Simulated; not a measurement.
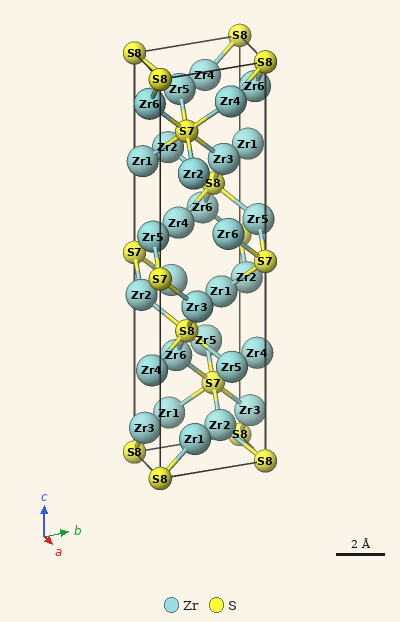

Fig. 1: The input geometry (ball-and-stick view of the cell 3 times as large as that of the calculation, set on its symmetry axes, seen slightly off an axis; atoms are numbered from 1 in the order of the input). An atom can appear more than once, as a periodic image.

## Zr₃S: geometry relaxation (part 1 of 2)

System: Zr₃S (R-3c, 8 atoms in the cell).
Method: DFT PBEsol, scalar-relativistic, plane waves, PAW, no spin polarisation.

It belongs to a series of runs on one base structure; here: cell and atoms relaxed tightly for response. Figures and captions count atoms from 1; the log counts them from 0 in places.

**Log**
```
band count auto-derived: 53 (N_el = 84.0; filled up to band 42; 51 by the electrons, moments and atoms)
Engine: dft, x86_64-unknown-linux-gnu
Pseudopotentials: kind: paw
Pseudopotential: Zr, paw, valence charge 12, recommended cutoff 420 eV (normal), Zr.paw
Pseudopotential: S, paw, valence charge 6, recommended cutoff 420 eV (normal), S.paw
Functional definition: PBEsol
  exchange = pbesol_x
  correlation = pbesol_c
Crystal: 8 atoms, lattice volume = 168.641 Å³
Basis set: ecut = 420 eV, 3301 PW (Γ), exchange–correlation on 90×90×90 points (8 copies of the dense FFT grid, shifted against one another)
Bands: 53, of which v1, the nominal top of the filled ones, is band 42 counted from 1 (41 counted from 0)
Symmetry: 12 space group operations
Space group: R-3c (ITA 167), of the structure as read, at distance tolerance 5.5e-5 Å
k-points: 32 of 216
Non-local potential: Zr, projectors of the file, l = 0: 3, l = 1: 2, l = 2: 2, l = 3: 2
Non-local potential: S, projectors of the file, l = 0: 2, l = 1: 2, l = 2: 2
PAW form: soft (Blöchl's): semilocal exchange-correlation on the pseudo side does not see the compensation charge
PAW frozen core: Zr, regenerated for the run's functional, and the local potential with it (the file was generated under x = pbe(κ = 0.804, μ = 0.2195149727645171), c = pbe(β = 0.06672455060314922))
PAW frozen core: S, regenerated for the run's functional, and the local potential with it (the file was generated under x = pbe(κ = 0.804, μ = 0.2195149727645171), c = pbe(β = 0.06672455060314922))
PAW one-centre angular grid: Zr, 590 points (default); XC on 64 Gauss nodes
PAW one-centre angular grid: S, 110 points (default); XC on 64 Gauss nodes
Initial density: superposition of atomic densities (neutral atoms: chi_scale 0, normalization atom), corrected by the library's trained network
Initial wavefunctions: pseudopotential atomic-orbital guess
Functional: x = pbesol(κ = 0.804, μ = 0.12345679012345678), c = pbesol(β = 0.046)
SCF iter   1: F=—  HF=-26548.468138 eV  |F-HF|=—  |Δ(HF+E_count)|=         —  Δρ=7.03e-3  dr2=1.69e-1  ethr=1.77e-3  ⟨swp⟩=5.8  Hψ=6672  notcnv=0
preconditioner: auto → Kerker (q_TF=auto, 2.429 Å⁻¹)  [metal: Δε(μ)=0.100 eV  Ē_g=5.797 eV  σ=0.150 eV  W_gap=0.16  n_scr=46 (ndim 8)  ℏωp=17.2 eV  f_vac=0.000  D(μ)=5.72/eV (n_scr^D=46)]
SCF iter   2: F=—  HF=-26548.436416 eV  |F-HF|=—  |Δ(HF+E_count)|=   3.17e-2  Δρ=4.17e-3  dr2=6.24e-2  ethr=2.01e-4  ⟨swp⟩=1.0  Hψ=1953  notcnv=0
SCF iter   3: F=—  HF=-26548.420329 eV  |F-HF|=—  |Δ(HF+E_count)|=   1.61e-2  Δρ=6.96e-4  dr2=9.14e-4  ethr=7.43e-5  ⟨swp⟩=2.0  Hψ=2213  notcnv=0
SCF iter   4: F=—  HF=-26548.420057 eV  |F-HF|=—  |Δ(HF+E_count)|=   2.72e-4  Δρ=1.63e-4  dr2=5.35e-5  ethr=1.09e-6  ⟨swp⟩=2.3  Hψ=3010  notcnv=0
SCF iter   5: F=—  HF=-26548.420078 eV  |F-HF|=—  |Δ(HF+E_count)|=   2.12e-5  Δρ=3.37e-5  dr2=2.18e-6  ethr=6.37e-8  ⟨swp⟩=2.0  Hψ=2417  notcnv=0
SCF iter   6: F=-26548.420077 eV  HF=-26548.420077 eV  |F-HF|=2.76e-8  |Δ(HF+E_count)|=   3.77e-7  Δρ=6.67e-6  dr2=9.47e-8  ethr=1.19e-10  ⟨swp⟩=5.5  Hψ=7476  notcnv=0
SCF 1 converged in 6 iterations: F = -26548.420077 eV  dr2 = 9.47e-8
  greatest PAW one-centre occupation: 0.996 electrons in one spin orbital (limit 2), on the Zr atom at site 4 (counted from 0), in its partial waves of l = 0
relax step   1: F+E_penalty+E_count = -26548.42007747 eV  Δ(F+E_penalty+E_count) = +0.000e0 eV  max|allowed force component| = 4.819e-2 eV/Å  Δτ_max = 0.0000 Å  P = +0.215 GPa  Ω = 168.641 Å³  (6 SCF iters, dr2 threshold 1.00e-7 eV, accepted)
Crystal: 8 atoms, lattice volume = 168.219 Å³
Basis set: ecut = 420 eV, 3277 PW (Γ), exchange–correlation on 90×90×90 points (8 copies of the dense FFT grid, shifted against one another)
Initial density: handed on by an earlier stage of this run
Initial wavefunctions: those handed on with the density
iter 1 solved again at ethr=1.18e-5 eV; its pass at ethr=3.10e-3 eV (dr2=9.88e-3 eV) is discarded
SCF iter   1: F=—  HF=-26548.427221 eV  |F-HF|=—  |Δ(HF+E_count)|=         —  Δρ=1.66e-3  dr2=9.84e-3  ethr=1.18e-5  ⟨swp⟩=1.2  Hψ=7629  notcnv=0
preconditioner: auto → Kerker (q_TF=auto, 2.430 Å⁻¹)  [metal: Δε(μ)=0.058 eV  Ē_g=5.708 eV  σ=0.150 eV  W_gap=0.10  n_scr=46 (ndim 8)  ℏωp=17.2 eV  f_vac=0.000  D(μ)=6.15/eV (n_scr^D=52)]
SCF iter   2: F=—  HF=-26548.425392 eV  |F-HF|=—  |Δ(HF+E_count)|=   1.83e-3  Δρ=9.82e-4  dr2=3.61e-3  ethr=1.17e-5  ⟨swp⟩=1.0  Hψ=1696  notcnv=0
SCF iter   3: F=—  HF=-26548.424267 eV  |F-HF|=—  |Δ(HF+E_count)|=   1.13e-3  Δρ=1.50e-4  dr2=6.54e-5  ethr=4.30e-6  ⟨swp⟩=2.0  Hψ=2184  notcnv=0
SCF iter   4: F=—  HF=-26548.424280 eV  |F-HF|=—  |Δ(HF+E_count)|=   1.34e-5  Δρ=5.21e-5  dr2=3.27e-6  ethr=7.79e-8  ⟨swp⟩=2.0  Hψ=2248  notcnv=0
SCF iter   5: F=-26548.424280 eV  HF=-26548.424280 eV  |F-HF|=1.22e-8  |Δ(HF+E_count)|=   1.94e-7  Δρ=6.65e-6  dr2=7.13e-8  ethr=6.52e-10  ⟨swp⟩=6.9  Hψ=7240  notcnv=0
SCF 2 converged in 5 iterations: F = -26548.424280 eV  dr2 = 7.13e-8
  greatest PAW one-centre occupation: 0.996 electrons in one spin orbital (limit 2), on the Zr atom at site 5 (counted from 0), in its partial waves of l = 0
relax step   2: F+E_penalty+E_count = -26548.42428012 eV  Δ(F+E_penalty+E_count) = -4.203e-3 eV  max|allowed force component| = 3.655e-2 eV/Å  Δτ_max = 0.0133 Å  P = +0.275 GPa  Ω = 168.219 Å³  energy of the carried Pulay correction = +5.750e-5 eV  (5 SCF iters, dr2 threshold 5.48e-7 eV, accepted)
Crystal: 8 atoms, lattice volume = 169.670 Å³
iter 1 solved again at ethr=5.64e-6 eV; its pass at ethr=3.10e-3 eV (dr2=4.74e-3 eV) is discarded
SCF iter   1: F=—  HF=-26548.423473 eV  |F-HF|=—  |Δ(HF+E_count)|=         —  Δρ=1.07e-3  dr2=4.56e-3  ethr=5.64e-6  ⟨swp⟩=3.0  Hψ=7478  notcnv=0
preconditioner: auto → Kerker (q_TF=auto, 2.427 Å⁻¹)  [metal: Δε(μ)=0.050 eV  Ē_g=5.711 eV  σ=0.150 eV  W_gap=0.08  n_scr=46 (ndim 8)  ℏωp=17.1 eV  f_vac=0.000  D(μ)=6.14/eV (n_scr^D=52)]
SCF iter   2: F=—  HF=-26548.422679 eV  |F-HF|=—  |Δ(HF+E_count)|=   7.95e-4  Δρ=5.95e-4  dr2=1.51e-3  ethr=5.43e-6  ⟨swp⟩=1.0  Hψ=1697  notcnv=0
SCF iter   3: F=—  HF=-26548.422254 eV  |F-HF|=—  |Δ(HF+E_count)|=   4.24e-4  Δρ=8.05e-5  dr2=2.64e-5  ethr=1.80e-6  ⟨swp⟩=2.0  Hψ=2026  notcnv=0
SCF iter   4: F=—  HF=-26548.422279 eV  |F-HF|=—  |Δ(HF+E_count)|=   2.44e-5  Δρ=2.53e-5  dr2=1.23e-6  ethr=3.15e-8  ⟨swp⟩=2.0  Hψ=2266  notcnv=0
SCF iter   5: F=-26548.422278 eV  HF=-26548.422278 eV  |F-HF|=3.11e-8  |Δ(HF+E_count)|=   2.94e-7  Δρ=5.69e-6  dr2=7.04e-8  ethr=2.39e-10  ⟨swp⟩=6.3  Hψ=6210  notcnv=0
SCF 3 converged in 5 iterations: F = -26548.422278 eV  dr2 = 7.04e-8
relax step   3: F+E_penalty+E_count = -26548.42227836 eV  Δ(F+E_penalty+E_count) = +2.002e-3 eV  max|allowed force component| = 2.923e-2 eV/Å  Δτ_max = 0.0094 Å  P = -0.607 GPa  Ω = 169.670 Å³  energy of the carried Pulay correction = -1.397e-4 eV  (5 SCF iters, dr2 threshold 2.01e-7 eV, rejected (line search))
Crystal: 8 atoms, lattice volume = 168.730 Å³
Basis set: ecut = 420 eV, 3283 PW (Γ), exchange–correlation on 90×90×90 points (8 copies of the dense FFT grid, shifted against one another)
iter 1 solved again at ethr=1.48e-6 eV; its pass at ethr=3.10e-3 eV (dr2=1.24e-3 eV) is discarded
SCF iter   1: F=—  HF=-26548.425530 eV  |F-HF|=—  |Δ(HF+E_count)|=         —  Δρ=6.29e-4  dr2=1.29e-3  ethr=1.48e-6  ⟨swp⟩=2.1  Hψ=7420  notcnv=0
preconditioner: auto → Kerker (q_TF=auto, 2.429 Å⁻¹)  [metal: Δε(μ)=0.076 eV  Ē_g=5.713 eV  σ=0.150 eV  W_gap=0.13  n_scr=46 (ndim 8)  ℏωp=17.2 eV  f_vac=0.000  D(μ)=6.10/eV (n_scr^D=52)]
SCF iter   2: F=—  HF=-26548.425298 eV  |F-HF|=—  |Δ(HF+E_count)|=   2.32e-4  Δρ=3.56e-4  dr2=4.28e-4  ethr=1.48e-6  ⟨swp⟩=1.1  Hψ=1698  notcnv=0
SCF iter   3: F=—  HF=-26548.425165 eV  |F-HF|=—  |Δ(HF+E_count)|=   1.33e-4  Δρ=4.82e-5  dr2=6.92e-6  ethr=5.10e-7  ⟨swp⟩=2.0  Hψ=2025  notcnv=0
SCF iter   4: F=—  HF=-26548.425194 eV  |F-HF|=—  |Δ(HF+E_count)|=   2.86e-5  Δρ=1.49e-5  dr2=3.33e-7  ethr=8.24e-9  ⟨swp⟩=2.0  Hψ=2261  notcnv=0
SCF iter   5: F=—  HF=-26548.425194 eV  |F-HF|=—  |Δ(HF+E_count)|=   5.78e-8  Δρ=3.49e-6  dr2=2.44e-8  ethr=3.96e-10  ⟨swp⟩=2.0  Hψ=3142  notcnv=0
SCF iter   6: F=—  HF=-26548.425194 eV  |F-HF|=—  |Δ(HF+E_count)|=   5.06e-9  Δρ=6.52e-7  dr2=9.62e-10  ethr=2.91e-11  ⟨swp⟩=2.9  Hψ=3230  notcnv=0
SCF iter   7: F=—  HF=-26548.425194 eV  |F-HF|=—  |Δ(HF+E_count)|=  2.55e-10  Δρ=1.59e-7  dr2=5.16e-11  ethr=1.14e-12  ⟨swp⟩=2.0  Hψ=2190  notcnv=0
SCF iter   8: F=-26548.425194 eV  HF=-26548.425194 eV  |F-HF|=1.09e-11  |Δ(HF+E_count)|=  7.28e-12  Δρ=3.49e-8  dr2=2.84e-12  ethr=1.00e-12  ⟨swp⟩=5.2  Hψ=6730  notcnv=0
SCF 4 converged in 8 iterations: F = -26548.425194 eV  dr2 = 2.84e-12
relax step   4: F+E_penalty+E_count = -26548.42519360 eV  Δ(F+E_penalty+E_count) = -9.135e-4 eV  max|allowed force component| = 7.290e-4 eV/Å  Δτ_max = 0.0053 Å  P = -0.005 GPa  Ω = 168.730 Å³  energy of the carried Pulay correction = -1.211e-5 eV  (8 SCF iters, accepted)
Initial wavefunctions: pseudopotential atomic-orbital guess (no wavefunctions were taken with the density)
iter 1 solved again at ethr=2.58e-7 eV; its pass at ethr=3.10e-3 eV (dr2=2.17e-4 eV) is discarded
SCF iter   1: F=—  HF=-26548.425172 eV  |F-HF|=—  |Δ(HF+E_count)|=         —  Δρ=1.02e-5  dr2=1.79e-8  ethr=2.58e-7  ⟨swp⟩=3.2  Hψ=11394  notcnv=0
eigensolver tolerance schedule: the retry pair's looser diagonalisation over-reported the residual by 12103.04 of it (diagonalisation noise at an unbounded share of the residual, at the tolerance the schedule requests for it); recorded, not acted on — ethr = c·dr2/N_el stays at c = 1.0e-1
preconditioner: auto → Kerker (q_TF=auto, 2.429 Å⁻¹)  [metal: Δε(μ)=0.078 eV  Ē_g=5.716 eV  σ=0.150 eV  W_gap=0.13  n_scr=46 (ndim 8)  ℏωp=17.2 eV  f_vac=0.000  D(μ)=6.09/eV (n_scr^D=52)]
SCF iter   2: F=—  HF=-26548.425201 eV  |F-HF|=—  |Δ(HF+E_count)|=   2.91e-5  Δρ=5.32e-6  dr2=4.74e-9  ethr=2.14e-11  ⟨swp⟩=3.0  Hψ=4118  notcnv=0
SCF iter   3: F=—  HF=-26548.425201 eV  |F-HF|=—  |Δ(HF+E_count)|=   8.00e-9  Δρ=4.71e-7  dr2=1.40e-10  ethr=5.64e-12  ⟨swp⟩=2.3  Hψ=3007  notcnv=0
SCF iter   4: F=—  HF=-26548.425201 eV  |F-HF|=—  |Δ(HF+E_count)|=  5.82e-11  Δρ=1.22e-7  dr2=1.77e-11  ethr=1.00e-12  ⟨swp⟩=1.0  Hψ=1702  notcnv=0
SCF iter   5: F=-26548.425201 eV  HF=-26548.425201 eV  |F-HF|=0.00e0  |Δ(HF+E_count)|=  7.28e-12  Δρ=2.39e-8  dr2=1.13e-12  ethr=1.00e-12  ⟨swp⟩=6.4  Hψ=7086  notcnv=0
SCF 5 converged in 5 iterations: F = -26548.425201 eV  dr2 = 1.13e-12
relax step   5: F+E_penalty+E_count = -26548.42520112 eV  Δ(F+E_penalty+E_count) = -7.528e-6 eV  max|allowed force component| = 7.292e-4 eV/Å  Δτ_max = 0.0000 Å  P = -0.005 GPa  Ω = 168.730 Å³  stress off target by 5.77e-3 GPa  SCF on the basis re-selected at this cell (its energy is not comparable with the rows above)  (5 SCF iters)
```

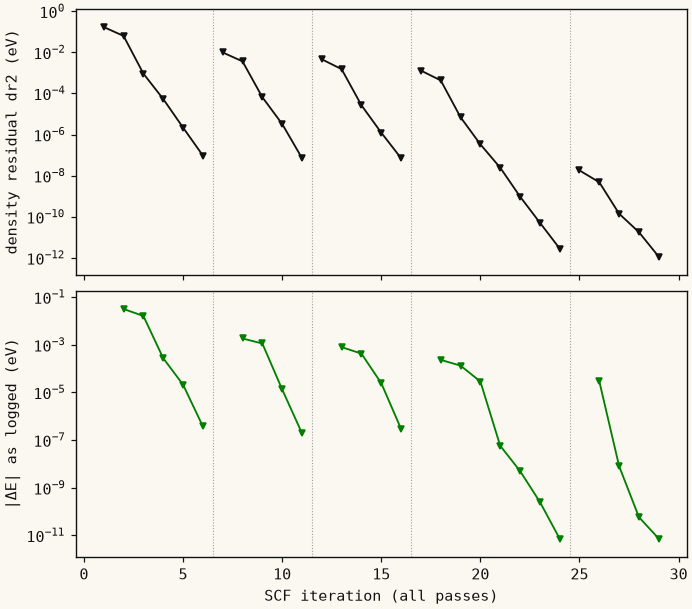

Fig. 2: Convergence of the self-consistent field: density residual dr2 and size of the energy change against the SCF iteration. The dotted lines part the SCF passes of the relaxation: geometry steps, rejected trials and re-solves on a re-selected basis. The 5 passes take 5 to 8 iterations each, 29 in all.

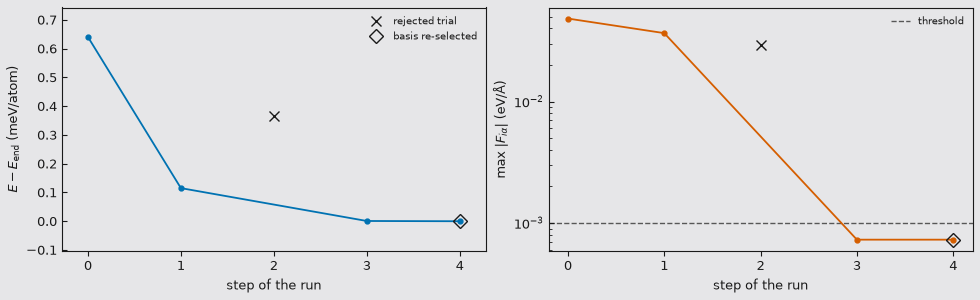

Fig. 3: Progress of the relaxation, step by step (the first geometry is step 0 here and step 1 in the log).

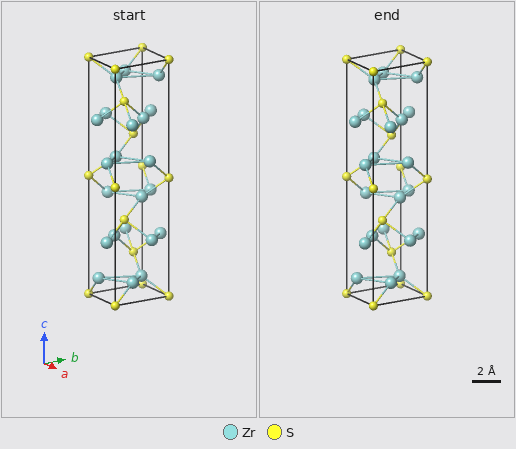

Fig. 4: Before (left) and after (right) the relaxation, at one scale (ball-and-stick view of the cell 3 times as large as that of the calculation, set on its symmetry axes, seen slightly off an axis). Over 3 geometry steps the energy falls by 0.6 meV per atom. The largest force component goes from 0.048 to 0.00073 eV/Å. The pressure goes from 0.21 to 0.00 GPa. The line search rejected the trial step at point 2 (counted from 0) and went back. The largest moves relative to the cell, 0.008 Å, are those of Zr1, Zr2, Zr3, Zr4, Zr5 and Zr6. S stays in place. The volume changes by +0.1 %, with a = b 5.841 → 5.871 Å (+0.5 %), c 17.124 → 16.959 Å (−1.0 %). The space group stays R-3c (No. 167). A last SCF at the same geometry on a re-selected plane-wave basis shifts the energy by next to nothing (0.0 meV per atom). (Atoms are counted from 1 in the order of the input.)

The PBEsol cell relaxation behind this (8 atoms in its input) needed 18 s (wall time) on 4 threads of virtual AMD Turin (Zen 5), with a peak memory of 0.76 GiB. The command was `dft run input.yaml --threads 4 --pin off --max-ram 12288MiB --backend cpu --events-out ev --progress --plain --runs-dir out`. The host was shared with other jobs. The program was a development build.
